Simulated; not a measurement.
# Single-point calculation, with input and output: CH$_{2}$NS$_{2}$ (charge −1)

The run: single-point calculation of CH$_{2}$NS$_{2}$, charge −1, SMILES NC(=S)[S-]. Method and program: RHF/def2-TZVPD.

Figures and captions count atoms from 1; the log counts them from 0 in places.

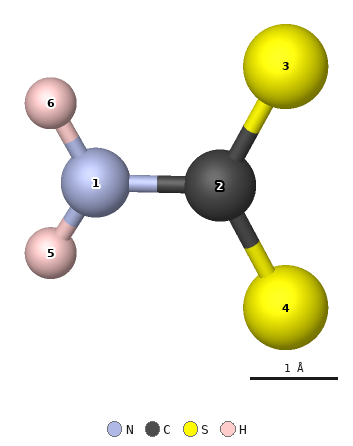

*The input geometry (ball-and-stick view, seen at a tilt; atoms are numbered from 1 in the order of the input).*

Bond lengths as drawn: C–N 1.44 Å, C–S 1.71 Å and H–N 1.09 Å.

**The input**
```yaml
crystal:
  periodic: [false, false, false]
  atoms:
    - { symbol: "N", position_ang: [0.596539, 0.001851, 0.383559] }
    - { symbol: C, position_ang: [-0.660126, -0.049543, -0.322459] }
    - { symbol: S, position_ang: [-1.726754, 1.258135, -0.072242] }
    - { symbol: S, position_ang: [-0.918231, -1.411349, -1.317039] }
    - { symbol: H, position_ang: [1.26775, -0.855294, 0.329195] }
    - { symbol: H, position_ang: [0.765355, 0.803439, 1.10268] }
total_charge: -1
basis:
  gaussian: { orbitals: def2-TZVPD }
hamiltonian:
  xc: hf
output:
  forces: true
```

Machine: 1 thread of Arm Neoverse N1, 98 GiB of memory available, shared host.

Command:
```bash
dft run input.yaml --threads 1 --pin off --max-ram 2560MiB --backend cpu --events-out ev --progress --plain --runs-dir out
```

**The program's output**
```
Engine: dft, aarch64-unknown-linux-gnu
Functional definition: HF
  exchange = exact_x
  correlation = 0
1311 factors; their error is unknown
mean field evaluation 1: about -24177.1333 eV, gradient 3.3e1 eV
mean field evaluation 2: about -24178.6637 eV, gradient 2.8e1 eV
mean field evaluation 4: about -24180.5020 eV, gradient 1.1e0 eV
mean field evaluation 8: about -24180.5101 eV, gradient 5.1e-2 eV
mean field -24180.79566359 eV, -888.6278503049 hartree, gradient 2.6e-5 eV, S^2 0.000000; 0 other end points of the search recorded, 0 dependent functions left out
the calculation of the forces begins
reference -24180.79566359 eV, -888.6278503049 hartree; 24, 24 occupied and 160, 160 virtual orbitals, 1311 factors
Total energy: -24180.79566359 eV, -888.6278503049 hartree
Atom 0 at     0.596539     0.001851     0.383559 Å, force     0.148850    -0.200989     0.527679 eV/Å
Atom 1 at    -0.660126    -0.049543    -0.322459 Å, force     2.334325     0.041389     1.427485 eV/Å
Atom 2 at    -1.726754     1.258135    -0.072242 Å, force     0.430163    -0.296978     0.022563 eV/Å
Atom 3 at    -0.918231    -1.411349    -1.317039 Å, force     0.237341     0.339663     0.319427 eV/Å
Atom 4 at     1.267750    -0.855294     0.329195 Å, force    -2.459429     2.977411     0.212567 eV/Å
Atom 5 at     0.765355     0.803439     1.102680 Å, force    -0.691249    -2.860497    -2.509721 eV/Å
Dipole moment:     0.727831     0.002420     0.467550 e Å
```

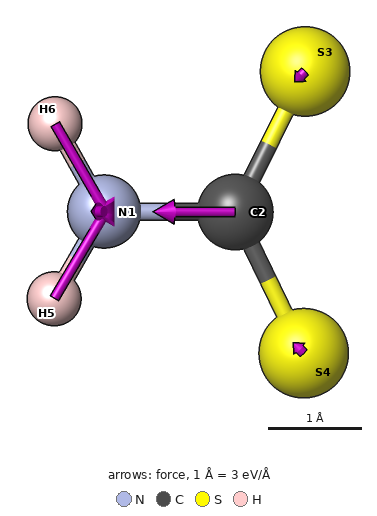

*Forces on the atoms as pink arrows (ball-and-stick view, seen at a tilt; atoms are numbered from 1 in the order of the input).*

The largest act on H5, H6 (3.87 eV/Å); C2 (2.74 eV/Å). The geometry is not a stationary point of this energy.

**Key numbers**

| quantity | value |
| --- | --- |
| outcome | converged |
| total energy | −24180.7957 eV |
| mean-field energy | −24180.7957 eV |
| largest force (length of the vector) | 3.868 eV/Å |
| wall time | 10 s |
| peak memory | 0.42 GiB |
